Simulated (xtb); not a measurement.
## Geometry relaxation of C$_{3}$H$_{3}$O (part 1 of 4)

The run: geometry relaxation of C$_{3}$H$_{3}$O, multiplicity 4. Method and program: GFN2-xTB, ALPB solvent dmf (xtb 6.7.1).

The geometry comes from this level: PBE0-D4/def2-TZVP.

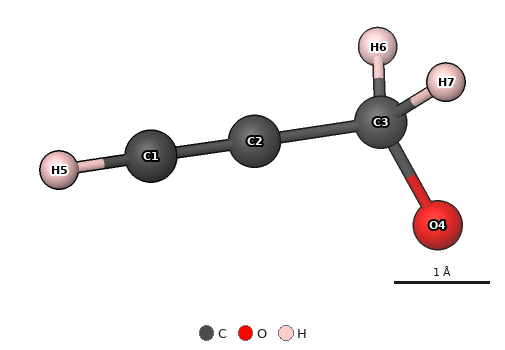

Figure 1. The input geometry (ball-and-stick view, seen at a tilt; atoms are numbered from 1 in the order of the input).

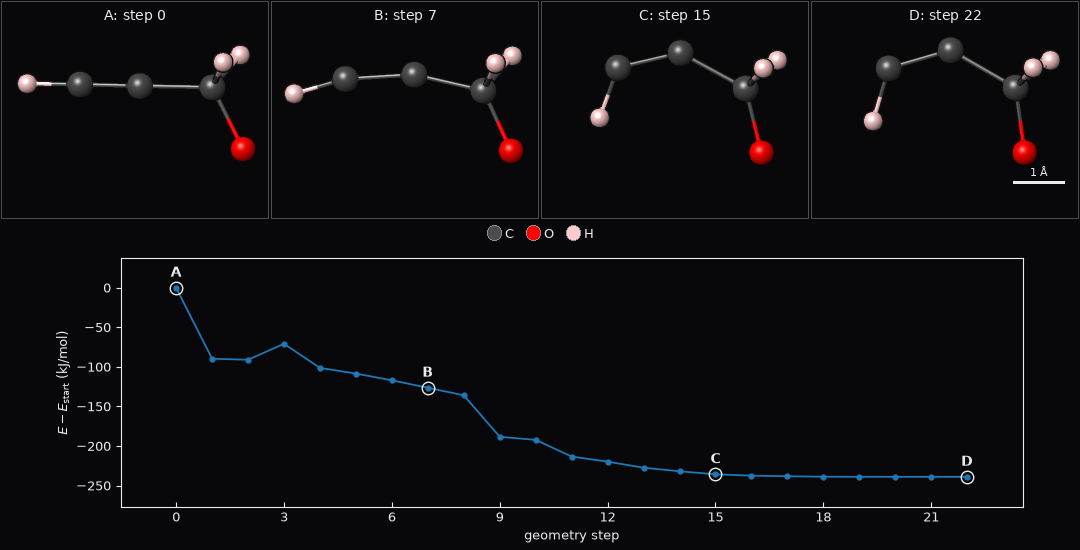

Figure 2. Frames of the relaxation (ball-and-stick view, seen at a tilt) above the curves, on which the letters mark them (steps are counted from 0).

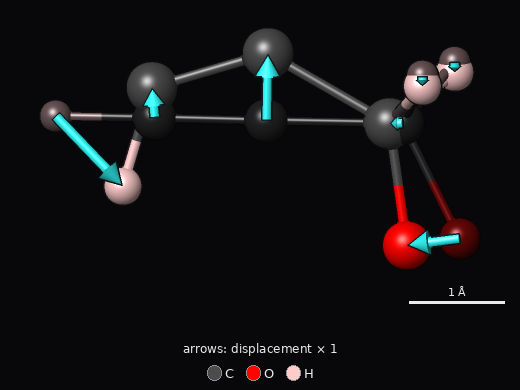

Figure 3. Start (faint) and end (solid) with the displacements as teal arrows, at true length (ball-and-stick view, seen at a tilt). The two geometries are laid on each other by the best rigid fit. After 22 geometry steps the energy has fallen by 238.9 kJ/mol. The largest move after the best rigid fit is that of H5, 1.03 Å. Largest moves by element: H 1.03 Å, C 0.71 Å, O 0.57 Å. Distances before and after: C1–C2 1.199 → 1.302 Å, C3–O4 1.355 → 1.297 Å, C1–H5 1.065 → 1.095 Å, C2–C3 1.462 → 1.490 Å. Among the angles that change: C2–C1–H5 179.6° → 123.6°, C1–C2–C3 179.6° → 134.2°, C2–C3–O4 116.9° → 127.0°. (Atoms are counted from 1 in the order of the input.)

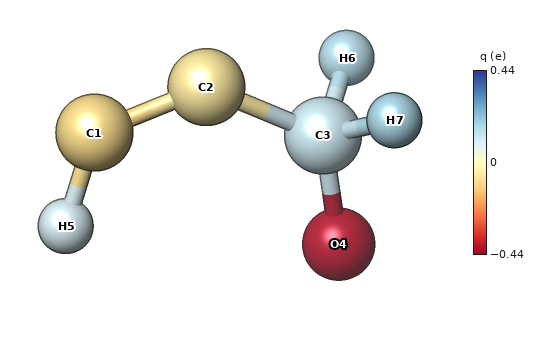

Figure 4. Mulliken charges, as the colour of each atom (ball-and-stick view, seen at a tilt; atoms are numbered from 1 in the order of the input). By element: C −0.09 to +0.12, O −0.42 and H +0.10 to +0.17 e.

The input that produced these results follows, with the program's output.

**The input (mol.coord)**
```
$coord
     -2.298851830607      1.586803026848     -1.696596114689  c
     -0.698631748274      0.479990435655     -0.533847630207  c
      1.264604722600     -0.853211345269      0.880234428851  c
      0.657246746145     -3.160755916049      1.808845846492  o
     -3.728996561724      2.557366364456     -2.726307879998  h
      2.984255496009     -1.063537862939     -0.291773713642  h
      1.935835442067      0.325032893436      2.472895606685  h
$end
```

Command:
```bash
xtb mol.coord --uhf 3 --alpb dmf -o tight --norestart | tee run.log
```

**The program's output**
```
* xtb version 6.7.1
   ID    Z sym.   atoms
    1    6 c      1-3
    2    8 o      4
    3    1 h      5-7

           -------------------------------------------------
          |                Calculation Setup                |
           -------------------------------------------------

          program call               : xtb mol.coord --uhf 3 --alpb dmf -o tight --norestart
          coordinate file            : mol.coord
          omp threads                :                     1

           -------------------------------------------------
          |                 G F N 2 - x T B                 |
           -------------------------------------------------

      * Hamiltonian:
        H0-scaling (s, p, d)           1.850000    2.230000    2.230000
        zeta-weighting                 0.500000
      * Dispersion:
        s8                             2.700000
        a1                             0.520000
        a2                             5.000000
        s9                             5.000000
      * Repulsion:
        kExp                           1.500000    1.000000
        rExp                           1.000000
      * Coulomb:
        alpha                          2.000000
        third order                    shell-resolved
        anisotropic                    true
        a3                             3.000000
        a5                             4.000000
        cn-shift                       1.200000
        cn-exp                         4.000000
        max-rad                        5.000000

      * Solvation model:               ALPB
        Solvent                        dmf
        Parameter file                 internal GFN2-xTB/ALPB
        Dielectric constant                3.7000E+01
        Reference state                gsolv [1 M gas/solution]
        Free energy shift                  6.0086E-03 Eh       3.7705E+00 kcal/mol
        Temperature                        2.9815E+02 K
        Density                            9.5000E-01 kg/L
        Solvent mass                       7.3100E+01 g/mol
        Interaction kernel             P16
        Born radius scaling (c1)           1.8540E+00
        Born radii integrator          GBOBC
        Born offset                        0.0000E+00 a0       0.0000E+00 AA
        H-bond correction              true
        Ion screening                  false
        Surface tension                    1.0000E-05 Eh       1.5569E+01 dyn/cm
        Grid points                               230 per atom

          ...................................................
          :                      SETUP                      :
          :.................................................:
          :  # basis functions                  19          :
          :  # atomic orbitals                  19          :
          :  # shells                           11          :
          :  # electrons                        21          :
          :  max. iterations                   250          :
          :  Hamiltonian                  GFN2-xTB          :
          :  restarted?                      false          :
          :  GBSA solvation                   true          :
          :  PC potential                    false          :
          :  electronic temp.          300.0000000     K    :
          :  accuracy                    1.0000000          :
          :  -> integral cutoff          0.2500000E+02      :
          :  -> integral neglect         0.1000000E-07      :
          :  -> SCF convergence          0.1000000E-05 Eh   :
          :  -> wf. convergence          0.1000000E-03 e    :
          :  Broyden damping             0.4000000          :
          :  net charge                          0          :
          :  unpaired electrons                  3          :
          ...................................................

 iter      E             dE          RMSdq      gap      omega  full diag
   1    -11.7751298 -0.117751E+02  0.500E+00    0.21       0.0  T
   2    -11.6884705  0.866593E-01  0.387E+00    0.16       1.0  T
   3    -11.5046750  0.183795E+00  0.604E+00    0.19       1.0  T
   4    -11.7089926 -0.204318E+00  0.356E+00    0.14       1.0  T
   5    -11.7674130 -0.584204E-01  0.188E+00    0.14       1.0  T
   6    -11.7730154 -0.560239E-02  0.156E+00    0.14       1.0  T
   7    -11.7868564 -0.138410E-01  0.785E-01    0.13       1.0  T
   8    -11.7753516  0.115049E-01  0.145E+00    0.14       1.0  T
   9    -11.7914528 -0.161012E-01  0.150E-02    0.13       2.5  T
  10    -11.7914537 -0.888129E-06  0.108E-02    0.13       3.5  T
  11    -11.7914532  0.462336E-06  0.114E-02    0.13       3.3  T
  12    -11.7914534 -0.147348E-06  0.113E-02    0.13       3.3  T
  13    -11.7914541 -0.737526E-06  0.526E-03    0.13       7.2  T
  14    -11.7914543 -0.204231E-06  0.867E-04    0.13      43.6  T
  15    -11.7914543 -0.536009E-08  0.153E-04    0.13     246.4  T

   *** convergence criteria satisfied after 15 iterations ***

         #    Occupation            Energy/Eh            Energy/eV
      -------------------------------------------------------------
         1        2.0000           -0.7011733             -19.0799
       ...           ...                  ...                  ...
         6        2.0000           -0.5396522             -14.6847
         7        2.0000           -0.5012113             -13.6387
         8        2.0000           -0.4378000             -11.9131
         9        1.6157           -0.4245818             -11.5535
        10        1.3843           -0.4236863             -11.5291
        11        1.0000           -0.4038904             -10.9904
        12        0.9304           -0.1654078              -4.5010 (HOMO)
        13        0.0696           -0.1604807              -4.3669 (LUMO)
        14                          0.0344131               0.9364
        15                          0.1557603               4.2385
        16                          0.1657946               4.5115
        17                          0.1960345               5.3344
       ...                                ...                  ...
        19                          1.3949767              37.9592
      -------------------------------------------------------------
                  HL-Gap            0.0049271 Eh            0.1341 eV
             Fermi-level           -0.2935392 Eh           -7.9876 eV

 SCC (total)                   0 d,  0 h,  0 min,  0.003 sec
 SCC setup                      ...        0 min,  0.000 sec (  5.798%)
 Dispersion                     ...        0 min,  0.000 sec (  1.085%)
 classical contributions        ...        0 min,  0.000 sec (  0.212%)
 integral evaluation            ...        0 min,  0.000 sec (  8.966%)
 iterations                     ...        0 min,  0.002 sec ( 62.069%)
 molecular gradient             ...        0 min,  0.001 sec ( 18.633%)
 printout                       ...        0 min,  0.000 sec (  2.868%)

         :::::::::::::::::::::::::::::::::::::::::::::::::::::
         ::                     SUMMARY                     ::
         :::::::::::::::::::::::::::::::::::::::::::::::::::::
         :: total energy             -11.597365437408 Eh    ::
         :: w/o Gsasa/hb/shift       -11.588649320722 Eh    ::
         :: gradient norm              0.406754470542 Eh/a0 ::
         :: HOMO-LUMO gap              0.134072859465 eV    ::
         ::.................................................::
         :: SCC energy               -11.791454122444 Eh    ::
         :: -> isotropic ES            0.033072705455 Eh    ::
         :: -> anisotropic ES         -0.000426753970 Eh    ::
         :: -> anisotropic XC          0.006274639294 Eh    ::
         :: -> dispersion             -0.002473419041 Eh    ::
         :: -> Gsolv                  -0.012944404723 Eh    ::
         ::    -> Gelec               -0.004228288038 Eh    ::
         ::    -> Gsasa               -0.012520367372 Eh    ::
         ::    -> Ghb                 -0.002204345764 Eh    ::
         ::    -> Gshift               0.006008596451 Eh    ::
         :: repulsion energy           0.194088685037 Eh    ::
         :: add. restraining           0.000000000000 Eh    ::
         :: total charge              -0.000000000000 e     ::
         :::::::::::::::::::::::::::::::::::::::::::::::::::::

      -----------------------------------------------------------
     |                   =====================                   |
     |                        A N C O P T                        |
     |                   =====================                   |
     |               Approximate Normal Coordinate               |
     |                Rational Function Optimizer                |
      -----------------------------------------------------------

          ...................................................
          :                      SETUP                      :
          :.................................................:
          :   optimization level             tight          :
          :   max. optcycles                   200          :
          :   ANC micro-cycles                  20          :
          :   degrees of freedom                15          :
          :.................................................:
          :   RF solver                   davidson          :
          :   write xtbopt.log                true          :
          :   linear?                        false          :
          :   energy convergence         0.1000000E-05 Eh   :
          :   grad. convergence          0.8000000E-03 Eh/α :
          :   maximum RF displ.          1.0000000          :
          :   Hlow (freq-cutoff)         0.1000000E-01      :
          :   Hmax (freq-cutoff)         5.0000000          :
          :   S6 in model hess.         20.0000000          :
          ...................................................

generating ANC from exact Hessian ...
Using Lindh-Hessian (1995)
 Shifting diagonal of input Hessian by    9.6772741351814889E-003
 Lowest  eigenvalues of input Hessian
    0.000000    0.000000    0.000000    0.000000    0.000000    0.000000
    0.010000    0.013279    0.049443    0.099852    0.104028    0.128936
    0.144012    0.190201    0.337471    0.654732    0.726078    1.002977
 Highest eigenvalues
    0.654732    0.726078    1.002977    1.141483    1.577536    2.517776

........................................................................
.............................. CYCLE    1 ..............................
........................................................................

 iter      E             dE          RMSdq      gap      omega  full diag
   1    -11.7914543 -0.117915E+02  0.401E-04    0.13       0.0  T
   2    -11.7914539  0.441122E-06  0.722E-03    0.13       5.2  T
   3    -11.7914543 -0.440904E-06  0.421E-04    0.13      89.8  T
   4    -11.7914543 -0.133492E-08  0.109E-04    0.13     346.3  T
     SCC iter.                  ...        0 min,  0.001 sec
     gradient                   ...        0 min,  0.001 sec
 * total energy  :   -11.5973654 Eh     change       -0.1155680E-09 Eh
   gradient norm :     0.4067611 Eh/α   predicted     0.0000000E+00 (-100.00%)
   displ. norm   :     0.2226414 α      lambda       -0.7264111E-01
   maximum displ.:     0.1529686 α      in ANC's #15, #9, #6, ...

........................................................................
.............................. CYCLE    2 ..............................
........................................................................
```

The xtb run behind this (7 atoms in its input) took 0.07 s on one thread of Arm Neoverse V1. The host was shared, so the time is rough.
